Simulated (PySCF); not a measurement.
# Run report: WHO$_{4}$ (charge −1), single-point calculation

WHO$_{4}$ (W(O)3(OH)-), charge −1, computed with RKS r2SCAN, W def2-SVP with ECP60, O def2-SVP, H def2-SVP; non-relativistic Hamiltonian with a scalar-relativistic core potential; density fitting (PySCF 2.14.0).

The run did not end well.

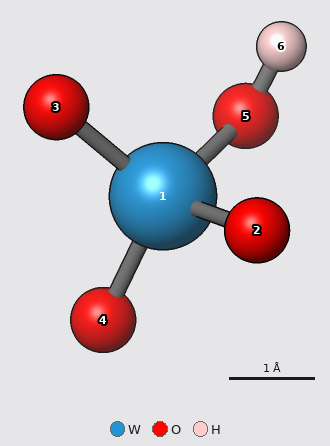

The input geometry (ball-and-stick view, seen at a tilt; atoms are numbered from 1 in the order of the input). Sticks mark near contacts.

### Input
```python
mol = gto.M(atom='''
W      0.00837    -0.00837    -0.06006
O      0.94117     1.07881     0.96064
O     -1.07881    -0.94117     0.96064
O      1.07740    -1.07740    -0.95640
O     -1.04477     1.04477    -1.32856
H     -1.66242     1.66242    -0.91704''',
    basis={'W': 'def2-SVP', 'O': 'def2-SVP', 'H': 'def2-SVP'},
    ecp={'W': 'def2-SVP'},
    charge=-1, spin=0)
mf = dft.RKS(mol, xc='R2SCAN')
mf.grids.atom_grid = (50, 194)  # f atoms: at least (60, 302), unpruned
mf = mf.density_fit()  # W def2-universal-JKFIT, O def2-universal-JKFIT, H def2-universal-JKFIT
mf.conv_tol = 1e-08; mf.max_cycle = 8
mf.kernel(dm0)
```

The script is an equivalent of the set-up of the self-consistent field. The run itself was carried out by a driver, which started from the orbitals of the step before it where there was one and computed the further properties.

Launch command:
```bash
OMP_NUM_THREADS=2 python <driver script>
```

### What the program printed
```
init E= -382.11187208593
  HOMO = 0.0729652486160506  LUMO = 0.201196740015611  gap/eV = 3.48936
cycle= 1 E= -367.535250280997  delta_E= 14.6  |g|= 2.32  |ddm|= 4.09
  HOMO = -0.277842288636518  LUMO = 0.0432306125309836  gap/eV = 8.73684
cycle= 2 E= -365.072465715394  delta_E= 2.46  |g|= 3.99  |ddm|= 4.22
  HOMO = -0.0338926921442979  LUMO = 0.104906169880352  gap/eV = 3.77691
cycle= 3 E= -368.21646491573  delta_E= -3.14  |g|= 1.23  |ddm|=  3.3
  HOMO = -0.0542742932129625  LUMO = 0.143890125707468  gap/eV = 5.39233
cycle= 4 E= -368.519074974575  delta_E= -0.303  |g|= 0.198  |ddm|= 0.924
  HOMO = -0.048128032543664  LUMO = 0.151393881952236  gap/eV = 5.42927
cycle= 5 E= -368.522705334333  delta_E= -0.00363  |g|= 0.129  |ddm|= 0.202
  HOMO = -0.0527294383891674  LUMO = 0.14334719972828  gap/eV = 5.33552
cycle= 6 E= -368.523165766596  delta_E= -0.00046  |g|= 0.118  |ddm|= 0.167
  HOMO = -0.0560961193605011  LUMO = 0.142938106684541  gap/eV = 5.41600
cycle= 7 E= -368.5260543907  delta_E= -0.00289  |g|= 0.0199  |ddm|= 0.0901
  HOMO = -0.0546141211453779  LUMO = 0.144726222777085  gap/eV = 5.42433
cycle= 8 E= -368.526143983171  delta_E= -8.96e-05  |g|= 0.00348  |ddm|= 0.0187
```

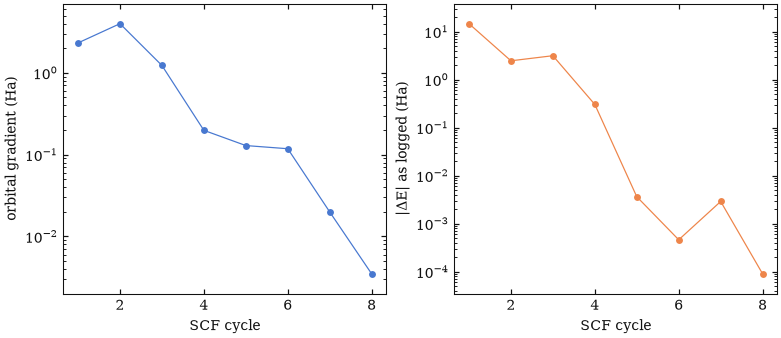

Convergence of the self-consistent field: orbital gradient and size of the energy change against the SCF cycle. The residual is still falling at the last step (down to 3 × 10⁻³), so the run was stopped before it got there.

```
SCF not converged.
```

### Outcome

| quantity | value |
| --- | --- |
| outcome | not converged |
| hardware | 2 threads of Arm Neoverse V1, 24 GiB of memory available, shared host |
| wall time | 2.2 s (CPU time 4.4 s) |
| peak memory | 1.8 GiB |

Some settings of this run were drawn to be unusual or wrong. The run did not converge. Its last values are not results. The SCF reached its limit of 8 cycles.
